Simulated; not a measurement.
## Run report: RbVF3, single-point calculation

- system: RbVF3 (P1, 5 atoms in the cell)
- method: DFT, PBE, plane waves, PAW, spin-polarised

The structure is a deliberately distorted cell. Figures and captions count atoms from 1; the log counts them from 0 in places.

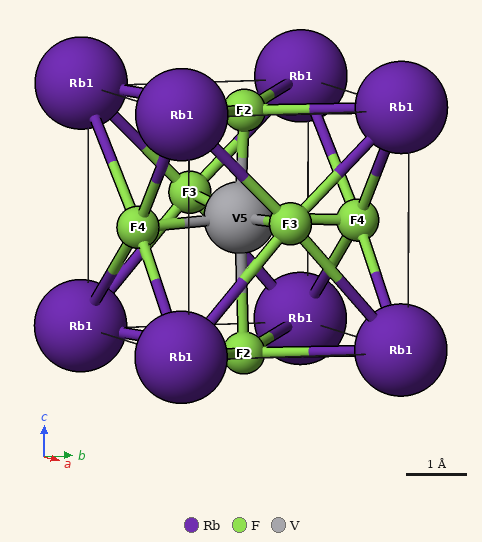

Fig. 1: The input geometry (ball-and-stick view of the cell of the calculation, seen slightly off an axis; atoms are numbered from 1 in the order of the input).

The input
```yaml
crystal:
  lattice:
    - [4.212657, -0.022444, 0.012659]
    - [-0.022444, 4.082986, -0.056954]
    - [0.012659, -0.056954, 4.146227]
  atoms:
    - { symbol: Rb, position: [0.946926, 0.990729, 0.005575] }
    - { symbol: F, position: [0.527586, 0.467929, 0.954848] }
    - { symbol: F, position: [0.956153, 0.482848, 0.542161] }
    - { symbol: F, position: [0.513589, 0.991479, 0.484931] }
    - { symbol: V, position: [0.501669, 0.459976, 0.509366], spin: 2.0 }
kpoints:
  mp_grid: { grid: [4, 5, 4], shift: [0.0, 0.0, 0.0] }
magnetization:
  spin_polarized: true
scf:
  occupations: { method: tetrahedron }
hamiltonian:
  pseudopotentials: { kind: paw }
  xc: pbe
basis:
  ecutwfc: 420
output:
  forces: true
  stress: true
  eigenvalues: true
  write_density: true
  write_potential: true
  elf: true
  volumetric_format: npy
```

Launch command:
```bash
dft run input.yaml --threads 1 --pin off --max-ram 2560MiB --backend cpu --events-out ev --progress --plain --runs-dir out
```

Log
```
Warning: output.forces, output.stress, relax.cell or npt_langevin: where a Kohn–Sham band that disperses or a degenerate level is filled in part under the method tetrahedron, the forces or the stress that this run publishes need not agree with its energy (scf.occupations.method in the input reference, under Limitations); prefer a smearing scheme for the forces or the stress
band count auto-derived: 29 (N_el = 43.0; filled up to band 22; 28 by the electrons, moments and atoms)
Engine: dft, x86_64-unknown-linux-gnu
Pseudopotentials: kind: paw
Pseudopotential: Rb, paw, valence charge 9, recommended cutoff 420 eV (normal), Rb.paw
Pseudopotential: F, paw, valence charge 7, recommended cutoff 420 eV (normal), F.paw
Pseudopotential: V, paw, valence charge 13, recommended cutoff 420 eV (normal), V.paw
Functional definition: PBE
  parameter kappa = 0.804
  parameter beta = 0.06672455060314922
  exchange = pbe_x(kappa = kappa, mu = beta*pi^2/3)
  correlation = pbe_c(beta = beta)
Crystal: 5 atoms, lattice volume = 71.300 Å³
Basis set: ecut = 420 eV, 1367 PW (Γ), exchange–correlation on 60×60×60 points (8 copies of the dense FFT grid, shifted against one another)
Bands: 29, of which v1, the nominal top of the filled ones, is band 22 counted from 1 (21 counted from 0)
Symmetry: 1 space group operations
Space group: P1 (ITA 1), of the structure as read, at distance tolerance 4.1e-5 Å
Magnetic group: BNS 1.1 (UNI 1), of the structure as read, at distance tolerance 4.1e-5 Å
k-points: 42 of 80 (time reversal used)
Non-local potential: Rb, projectors of the file, l = 0: 3, l = 1: 2, l = 2: 2
Non-local potential: F, projectors of the file, l = 0: 2, l = 1: 2, l = 2: 1
Non-local potential: V, projectors of the file, l = 0: 3, l = 1: 2, l = 2: 3, l = 3: 1
PAW form: soft (Blöchl's): semilocal exchange-correlation on the pseudo side does not see the compensation charge
PAW one-centre angular grid: Rb, 110 points (default); XC on 64 Gauss nodes
PAW one-centre angular grid: F, 110 points (default); XC on 64 Gauss nodes
PAW one-centre angular grid: V, 590 points (default); XC on 64 Gauss nodes
Initial density: superposition of atomic densities (chi_scale 0.1, normalization cell, long waves kept (reshape's long-wave potential 0.00 eV rms))
Starting moments: Σ|m| = 2 μB on 1 of 5 sites
Initial wavefunctions: pseudopotential atomic-orbital guess
Functional: x = pbe(κ = 0.804, μ = 0.2195149727645171), c = pbe(β = 0.06672455060314922)
SCF iter   1: F=—  HF=-8618.524374 eV  |F-HF|=—  |Δ(HF+E_count)|=         —  Δρ=1.74e-1 (↑1.74e-1 ↓1.50e-1)  dr2=7.38e1  dr2_m=6.87e-1  M=3.000 μB ∫|m|=3.095 μB  β_m=1.00  ethr=3.10e-3  ⟨swp⟩=6.5  Hψ=10714  notcnv=0
preconditioner: auto → Kerker (q_TF=auto, 2.508 Å⁻¹)  [metal: no gap  n_scr=18 (ndim 8)  ℏωp=25.3 eV  f_vac=0.000]
spin=Collinear: Kerker preconditioning applied to the charge; magnetization (m = ρ↑ − ρ↓) channel mixes plain (no charge-response kernel on spin).
SCF iter   2: F=—  HF=-8608.888476 eV  |F-HF|=—  |Δ(HF+E_count)|=    9.64e0  Δρ=4.41e-2 (↑4.41e-2 ↓2.41e-2)  dr2=2.19e0  dr2_m=3.42e-1  M=3.000 μB ∫|m|=3.046 μB  β_m=1.00  ethr=3.10e-3  ⟨swp⟩=3.8  Hψ=6206  notcnv=0  defer=150
preconditioner: auto → Resta (q_TF=auto, 2.508 Å⁻¹)  ε∞=5.2  [insulator: Δε(μ)=0.180 eV  Ē_g=11.109 eV  n_scr=18 (ndim 8)  ℏωp=22.9 eV  f_vac=0.000  ε∞_Penn≈5.2]
spin=Collinear: Resta preconditioning applied to the charge; magnetization (m = ρ↑ − ρ↓) channel mixes plain (no charge-response kernel on spin).
SCF iter   3: F=—  HF=-8608.788586 eV  |F-HF|=—  |Δ(HF+E_count)|=   9.99e-2  Δρ=2.27e-2 (↑2.27e-2 ↓1.67e-2)  dr2=1.08e0  dr2_m=1.74e-2  M=3.000 μB ∫|m|=3.048 μB  β_m=1.00  ethr=3.10e-3  ⟨swp⟩=2.3  Hψ=3643  notcnv=0  defer=162
SCF iter   4: F=—  HF=-8608.616962 eV  |F-HF|=—  |Δ(HF+E_count)|=   1.72e-1  Δρ=7.40e-3 (↑7.40e-3 ↓5.15e-3)  dr2=5.82e-2  dr2_m=3.56e-3  M=3.000 μB ∫|m|=3.042 μB  β_m=0.30  ethr=2.51e-3  ⟨swp⟩=3.1  Hψ=5074  notcnv=0  defer=159
Mixer restart at iter 4: flushing history
spin-set hold released at iteration 4 (site moments contracting): the magnetisation degrees of freedom join the quasi-Newton model from the next iteration; the mixer history was flushed
SCF iter   5: F=—  HF=-8608.677247 eV  |F-HF|=—  |Δ(HF+E_count)|=   6.03e-2  Δρ=5.32e-3 (↑5.32e-3 ↓3.96e-3)  dr2=3.39e-2  dr2_m=1.55e-3  M=3.000 μB ∫|m|=3.042 μB  β_m=0.65  ethr=1.35e-4  ⟨swp⟩=2.1  Hψ=3607  notcnv=0  defer=151
SCF iter   6: F=—  HF=-8608.741089 eV  |F-HF|=—  |Δ(HF+E_count)|=   6.38e-2  Δρ=7.16e-4 (↑7.16e-4 ↓5.96e-4)  dr2=1.10e-3  dr2_m=3.99e-5  M=3.000 μB ∫|m|=3.042 μB  β_m=0.82  ethr=7.87e-5  ⟨swp⟩=3.0  Hψ=4641  notcnv=0  defer=151
SCF iter   7: F=—  HF=-8608.742229 eV  |F-HF|=—  |Δ(HF+E_count)|=   1.14e-3  Δρ=4.06e-4 (↑4.06e-4 ↓3.76e-4)  dr2=3.01e-4  dr2_m=2.97e-6  M=3.000 μB ∫|m|=3.042 μB  β_m=0.78  ethr=2.56e-6  ⟨swp⟩=3.1  Hψ=4558  notcnv=0  defer=151
SCF iter   8: F=—  HF=-8608.742278 eV  |F-HF|=—  |Δ(HF+E_count)|=   4.93e-5  Δρ=1.64e-4 (↑1.64e-4 ↓1.45e-4)  dr2=5.31e-5  dr2_m=3.51e-7  M=3.000 μB ∫|m|=3.042 μB  β_m=0.73  ethr=7.01e-7  ⟨swp⟩=3.0  Hψ=4587  notcnv=0  defer=151
SCF iter   9: F=—  HF=-8608.742629 eV  |F-HF|=—  |Δ(HF+E_count)|=   3.51e-4  Δρ=3.64e-5 (↑3.15e-5 ↓3.64e-5)  dr2=2.92e-6  dr2_m=5.22e-8  M=3.000 μB ∫|m|=3.042 μB  β_m=0.82  ethr=1.24e-7  ⟨swp⟩=3.0  Hψ=5066  notcnv=0  defer=151
SCF iter  10: F=—  HF=-8608.742633 eV  |F-HF|=—  |Δ(HF+E_count)|=   3.47e-6  Δρ=1.94e-5 (↑1.94e-5 ↓1.59e-5)  dr2=5.30e-7  dr2_m=2.82e-8  M=3.000 μB ∫|m|=3.042 μB  β_m=0.81  ethr=6.79e-9  ⟨swp⟩=3.1  Hψ=4896  notcnv=0  defer=151
SCF iter  11: F=—  HF=-8608.742633 eV  |F-HF|=—  |Δ(HF+E_count)|=   1.83e-7  Δρ=6.52e-6 (↑6.52e-6 ↓6.38e-6)  dr2=1.07e-7  dr2_m=3.37e-10  M=3.000 μB ∫|m|=3.042 μB  β_m=0.84  ethr=2.33e-10  ⟨swp⟩=13.4  Hψ=16697  notcnv=0
SCF iter  12: F=-8608.742633 eV  HF=-8608.742633 eV  |F-HF|=7.32e-9  |Δ(HF+E_count)|=   3.26e-8  Δρ=3.63e-6 (↑3.63e-6 ↓2.58e-6)  dr2=2.26e-8  dr2_m=8.47e-10  M=3.000 μB ∫|m|=3.042 μB  ethr=2.33e-10  ⟨swp⟩=8.1  Hψ=13541  notcnv=0
SCF 1 converged in 12 iterations: F = -8608.742633 eV  dr2 = 2.26e-8
  greatest PAW one-centre occupation: 1.001 electrons in one spin orbital (limit 2), on the V atom at site 4 (counted from 0), in its partial waves of l = 1
```

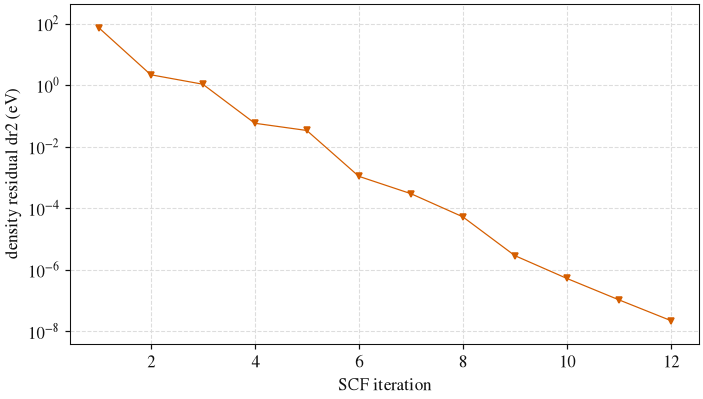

Fig. 2: Convergence of the self-consistent field: density residual dr2 against the SCF iteration. The residual falls at every step.

```
this state was not tested for a lower state beside it, because cold or Methfessel-Paxton smearing, or corrected tetrahedra, fill the levels in a way that the test cannot read (fill_not_monotonic; see scf.lower_state_search)
SCF converged after 12 iterations
Magnetization: 3.0000 μB (23.0000 up, 20.0000 down)
Absolute magnetization: 3.0444 μB (∫|ρ↑−ρ↓|, with the PAW one-centre terms)
Spin contamination: 0.0038 ħ² per cell (⟨S²⟩ above its minimum at these occupations)
Per-site moments (μB) at R_I (Å): [(0.006157764830008253, 1.0963653152643809), (0.035636749333204966, 0.7633356058186156), (0.026609950818080486, 0.7925576062199606), (0.03643757104875893, 0.7895854939966118), (1.9839159729463576, 0.7633356058186156)]
Free energy (F): -8608.742633 eV
Harris-Foulkes:  -8608.742633 eV  (|F-HF|=7.32e-9)
Internal energy: -8608.742633 eV  (E = F + TS)
E sigma→0 (E₀):  -8608.742633 eV
Fermi energy:    10.050601 eV
--- Per-component energies (eV) ---
  E_band       = -347.905314
  E_kinetic    = 1155.078413
  E_local      = -3759.799460  (includes V_loc(G=0)·N_el)
  E_nonlocal   = 357.545477
  E_hartree    = 1475.706247
  E_xc         = -501.289821
  E_vxc        = -610.183418  (∫ρ·V_xc dr)
  E_paw        = -4338.885725  (= ΣΔE_a)
  E_vpaw       = -441.960359  (= ΣTr[D̂ρ^β])
  E_aug_tail   = 0.006522  (compensation charges beyond the density's cutoff)
  E_ewald      = -2997.104286
  E_smearing   = -0.000000  (= −TS)
  E_closure    = 0.000000  (closes the sum)
  Σ components = -8608.742633   (vs F -8608.742633, Δ=0.00e0)
--- Forces (eV/Å), atoms counted from 1 ---
  atom   1  Rb     0.77562797    -0.22016681     0.02541495
  atom   2  F     -0.61745436     0.13185849     3.06114140
  atom   3  F      2.06688111     0.00228036    -0.51135559
  atom   4  F     -0.39712424    -1.70161663     0.03226605
  atom   5  V     -1.82793472     1.78775805    -2.60724778
  max |Σ_I F_I| component: 2.19e-4 eV/Å
--- Stress (GPa, compression-positive) ---
        8.975883      -0.053491      -0.477970
       -0.053482      11.678037       1.149077
       -0.477972       1.149076      13.731415
  P = ⅓ Tr σ = 11.4618 GPa (114.618 kbar)
--- Band table (eV; the first three rows and the last of 84) ---
  k-point 0 ↑: bands = ["-55.2131", "-29.2445", "-29.1932", "-29.1811", "-18.3181", "-16.1025", "-15.8855", "-15.6692", "-2.4602", "-2.4163", "-2.4003", "1.8154", "1.9327", "2.0282", "2.7949", "2.8998", "3.1003", "3.2288", "3.3521", "3.5693", "8.9273", "8.9684", "9.0163", "10.7110", "10.9574", "11.0891", "13.8490", "13.8590", "16.9427"]
  k-point 1 ↑: bands = ["-55.2129", "-29.2579", "-29.1943", "-29.1811", "-18.2698", "-16.1004", "-15.8528", "-15.6723", "-2.4341", "-2.3711", "-2.3588", "1.5140", "1.8949", "1.9297", "2.5679", "2.6872", "2.9313", "3.0705", "3.2619", "3.4471", "8.9685", "9.2577", "9.3266", "10.8809", "11.3982", "12.0142", "14.2549", "14.5196", "16.7798"]
  k-point 2 ↑: bands = ["-55.2127", "-29.2718", "-29.1948", "-29.1810", "-18.2193", "-16.1265", "-15.8017", "-15.6661", "-2.4036", "-2.3400", "-2.3009", "1.1644", "1.8367", "1.8867", "2.3424", "2.4083", "2.7534", "3.0458", "3.1849", "3.3782", "9.0037", "9.5601", "9.6490", "10.9210", "11.7669", "13.3733", "14.5681", "14.8813", "16.7585"]
  k-point 41 ↓: bands = ["-52.6269", "-26.7583", "-26.6820", "-26.6746", "-18.1524", "-15.8469", "-15.7090", "-15.5183", "-2.6911", "-2.6541", "-2.4793", "1.0371", "1.7002", "1.9164", "2.1916", "2.4823", "2.5966", "3.4020", "3.6146", "3.6946", "12.4861", "12.6439", "12.8467", "13.1716", "13.8817", "14.3811", "15.2664", "15.6122", "16.4953"]
```

File rho_z.tsv
```
# z_ang	rho[e/angstrom^3]	rho_spin[e/angstrom^3]
# format = dft-planar-average/11
# lattice	4.212657000	-0.022444000	0.012659000
# lattice	-0.022444000	4.082986000	-0.056954000
# lattice	0.012659000	-0.056954000	4.146227000
# sites	5
# site	37	3.966909095	4.023562311	-0.021323628
# site	9	2.224124078	1.844324003	3.939044841
# site	9	4.023970804	1.919123489	2.232526392
# site	9	2.147460283	4.009049125	1.960666834
# site	23	2.109483787	1.837805678	2.092100217
0.000000	7.630579e-1	4.149002e-3
0.138221	6.321322e-1	1.760678e-3
0.276442	5.019481e-1	1.286825e-3
0.414664	3.945790e-1	1.659075e-3
0.552885	3.037488e-1	2.601081e-3
0.691106	2.246114e-1	4.136363e-3
0.829327	1.638249e-1	6.583680e-3
0.967549	1.281620e-1	1.021741e-2
1.105770	1.227585e-1	1.591376e-2
1.243991	1.549014e-1	2.445132e-2
1.382212	2.447562e-1	3.824010e-2
1.520434	4.321090e-1	6.364316e-2
1.658655	7.409515e-1	9.905923e-2
1.796876	1.127895e0	1.278667e-1
1.935097	1.483230e0	1.377181e-1
2.073319	1.682808e0	1.369529e-1
2.211540	1.649258e0	1.384305e-1
2.349761	1.391834e0	1.362945e-1
2.487982	1.007230e0	1.160211e-1
2.626204	6.312418e-1	7.991762e-2
2.764425	3.633582e-1	4.645373e-2
2.902646	2.220816e-1	2.661534e-2
3.040867	1.699670e-1	1.580987e-2
3.179089	1.751027e-1	8.644323e-3
3.317310	2.291406e-1	4.063139e-3
3.455531	3.357276e-1	1.311140e-3
3.593752	4.948431e-1	6.554594e-5
3.731974	6.739733e-1	1.132563e-3
3.870195	8.082564e-1	4.743596e-3
4.008416	8.391690e-1	6.536138e-3
```

File v_z.tsv
```
# z_ang	v_es[eV]	v_tot_up[eV]	v_tot_dn[eV]
# format = dft-planar-average/11
# xc	pbe
# density_cutoff_ev	1680
# datasets	Rb=:simpson_from_first_knot:soft	F=:simpson_from_first_knot:soft	V=:simpson_from_first_knot:soft
# lattice	4.212657000	-0.022444000	0.012659000
# lattice	-0.022444000	4.082986000	-0.056954000
# lattice	0.012659000	-0.056954000	4.146227000
# sites	5
# site	37	3.966909095	4.023562311	-0.021323628
# site	9	2.224124078	1.844324003	3.939044841
# site	9	4.023970804	1.919123489	2.232526392
# site	9	2.147460283	4.009049125	1.960666834
# site	23	2.109483787	1.837805678	2.092100217
0.000000	-4.738956e0	-1.577606e1	-1.578007e1
0.138221	-3.734028e0	-1.444336e1	-1.444749e1
0.276442	-1.429469e0	-1.158939e1	-1.161642e1
0.414664	1.637060e0	-7.756421e0	-7.778451e0
0.552885	4.479429e0	-4.141688e0	-4.223345e0
0.691106	6.498643e0	-1.390339e0	-1.454971e0
0.829327	7.814623e0	3.199304e-1	2.410093e-1
0.967549	8.479383e0	9.828491e-1	1.517102e0
1.105770	8.645456e0	1.127705e0	2.138343e0
1.243991	8.320824e0	3.012046e-1	1.049047e0
1.382212	7.178110e0	-1.830122e0	-1.022645e0
1.520434	5.398375e0	-4.705529e0	-3.837750e0
1.658655	3.259748e0	-7.957534e0	-7.163419e0
1.796876	1.177082e0	-1.087989e1	-1.026884e1
1.935097	-3.165622e-1	-1.293944e1	-1.258452e1
2.073319	-1.070642e0	-1.394647e1	-1.373589e1
2.211540	-9.628121e-1	-1.380467e1	-1.355516e1
2.349761	-1.005080e-2	-1.253983e1	-1.206957e1
2.487982	1.659037e0	-1.019815e1	-9.521080e0
2.626204	3.876341e0	-7.025806e0	-6.217310e0
2.764425	6.027017e0	-3.699126e0	-2.878618e0
2.902646	7.734063e0	-1.022462e0	-1.027295e-1
3.040867	8.594880e0	3.962362e-1	9.311453e-1
3.179089	8.629370e0	6.546730e-1	6.738892e-1
3.317310	7.844229e0	-4.258465e-1	-4.681848e-1
3.455531	5.937425e0	-2.984018e0	-3.076524e0
3.593752	3.302129e0	-6.331887e0	-6.384790e0
3.731974	3.164780e-1	-1.001171e1	-1.006061e1
3.870195	-2.381998e0	-1.320771e1	-1.322095e1
4.008416	-4.215884e0	-1.529106e1	-1.529903e1
```

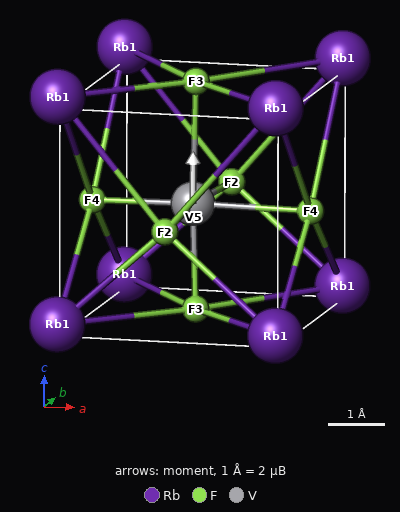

Fig. 3: Magnetic moments of the sites as white arrows (ball-and-stick view of the cell of the calculation, set on other vectors, seen slightly off an axis; atoms are numbered from 1 in the order of the input); small moments hardly show. The run is collinear, so the axis drawn is arbitrary. Site moments: V5 (1.98 μB). They are counted near the atoms and needn't add up to the moment of the cell.

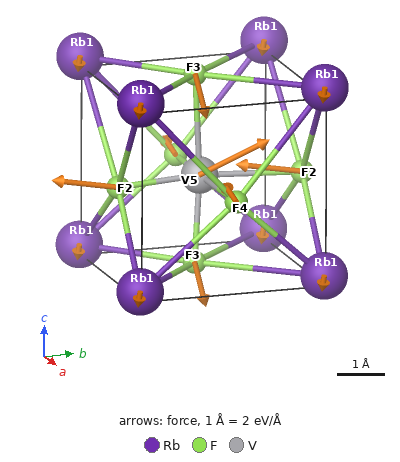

Fig. 4: Forces on the atoms as orange arrows (ball-and-stick view of the cell of the calculation, set on other vectors, seen slightly off an axis; atoms are numbered from 1 in the order of the input). The largest act on V5 (3.65 eV/Å); F2 (3.13 eV/Å); F3 (2.13 eV/Å); F4 (1.75 eV/Å). The geometry is not a stationary point of this energy.

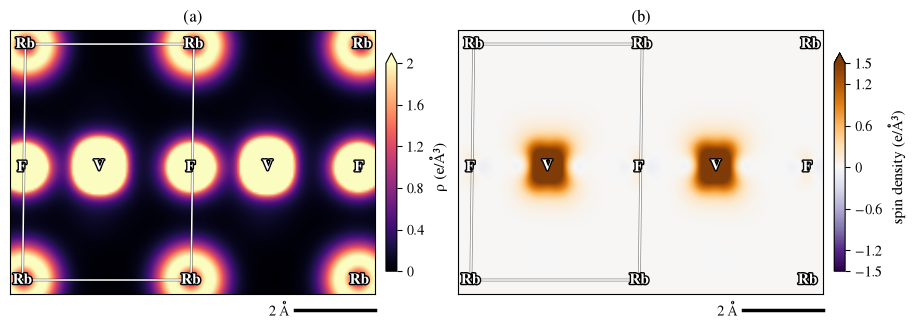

Fig. 5: (a) valence charge density (pseudo); (b) spin density (up minus down) on the (11̄0) plane of the conventional cell. Atoms in the plane: Rb, F and V. V–F (1.92 Å): ρ at the midpoint is about 0.59 e/Å³. Rb–F (2.82 Å): ρ at the midpoint is about 0.12 e/Å³. Away from the nuclei the density in this plane falls to 0.01 e/Å³ at its lowest. The cell of the calculation (5 atoms) carries 3.0 μB net. In a PAW calculation such maps are meaningful between the atoms, not at the nuclei.

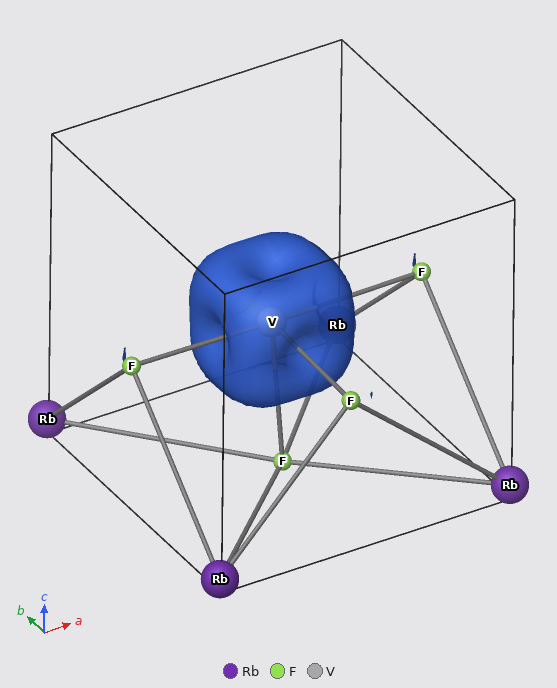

Fig. 6: Isosurfaces of the magnetisation density (up minus down) at +0.15 (blue) and −0.15 e/Å³ (red), seen at an oblique angle. Sticks mark near contacts. The outline is the cell set on symmetry axes. The cell of the calculation (5 atoms) carries 3.0 μB net. Only one sign reaches the isovalue.

Key numbers

| quantity | value |
| --- | --- |
| outcome | converged |
| space group (tolerance 0.01 Å) | P1 (1) |
| electrons treated | 43 |
| free energy | −8608.7426 eV |
| Fermi energy | 10.051 eV |
| gap on the k-point mesh | 0.66 eV |
| net moment of the cell | 3.00 μB |
| integrated absolute moment | 3.04 μB |
| pressure | 11.46 GPa |
| largest force (length of the vector) | 3.652 eV/Å |
| hardware | 1 thread of Intel Xeon (Granite Rapids), 64 GiB of memory available, shared host |
| wall time | 12 s |
| peak memory | 0.49 GiB |

The program warns: the state was not tested for a lower one. Semilocal DFT without U tends to delocalise the d electrons of such compounds and to underestimate the gap. The cell is under a pressure of 11.5 GPa at this level, so it is not at its equilibrium volume.
